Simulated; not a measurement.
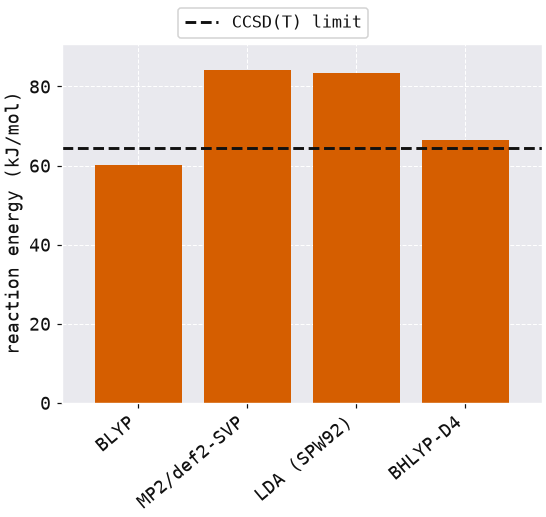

Electronic reaction energy of C₂H₇AlBF (CC(F)[BH][AlH2]) + HI (I) → C₂H₄FI (CC(F)I) + AlBH₄ ([BH2][AlH2]) (SMILES in brackets) at several levels (functionals in def2-TZVPP unless a basis is named), isolated molecules at PBE0-D4 triple-zeta geometries, minima by their frequencies, no zero-point or thermal terms. The line is frozen-core CCSD(T) at the basis limit (MP2 extrapolated from triple and quadruple zeta, plus CCSD(T) less MP2 in a smaller set). No dispersion term is added to BLYP. The distance of MP2/def2-SVP to the limit includes basis error. Core potentials past Kr.

### What range do the values span, the line included?

From 60.0 kJ/mol (BLYP) to 84.1 kJ/mol (MP2/def2-SVP).

### Give the values.

| level | kJ/mol | less CCSD(T) limit |
| --- | --- | --- |
| BLYP | 60.0 | −4.3 |
| MP2/def2-SVP | 84.1 | 19.7 |
| LDA (SPW92) | 83.5 | 19.2 |
| BHLYP-D4 | 66.5 | 2.1 |
| CCSD(T) limit | 64.4 | 0.0 |

Note: outer-core shells are correlated without core-valence functions, which makes the correlated values less sure; spin-orbit coupling is left out, and with I it can shift these values; one conformer of each flexible molecule.
